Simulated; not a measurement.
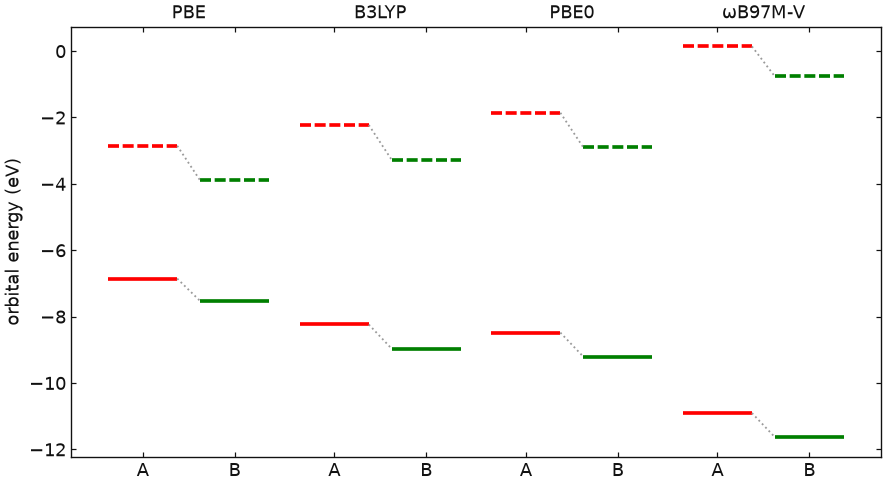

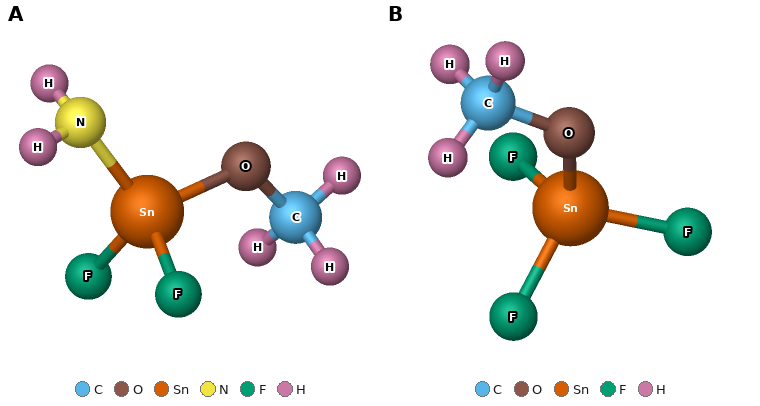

One change: A, CH₅F₂NOSn (SMILES C[O][Sn]([NH2])([F])[F]), becomes B, CH₃F₃OSn (SMILES C[O][Sn]([F])([F])[F]). NH₂ on Sn is replaced by F. HOMO (solid) and LUMO (dashed) computed in def2-TZVPP at PBE0-D4/def2-TZVP geometries, both minima by their frequencies, gas phase. Empty levels above zero depend strongly on the basis.

### What does the change do to HOMO and LUMO?

PBE: the HOMO falls by 0.68 eV, the LUMO falls by 1.05 eV, and the separation goes from 4.00 to 3.63 eV. B3LYP: the HOMO falls by 0.73 eV, the LUMO falls by 1.05 eV, and the separation goes from 6.01 to 5.69 eV. PBE0: the HOMO falls by 0.73 eV, the LUMO falls by 1.04 eV, and the separation goes from 6.62 to 6.31 eV. ωB97M-V: the HOMO falls by 0.73 eV, the LUMO falls by 0.91 eV, and the separation goes from 11.05 to 10.87 eV.

### Do the functionals agree on the effect?

They agree on the direction for both levels; the HOMO shift lies between −0.73 and −0.68 eV and the LUMO shift between −1.05 and −0.91 eV, while the separations themselves differ by up to 7.2 eV between functionals.

Caveats: core potentials past krypton; spin-orbit coupling is left out, and with Sn it can shift these values; one conformer of each flexible molecule.
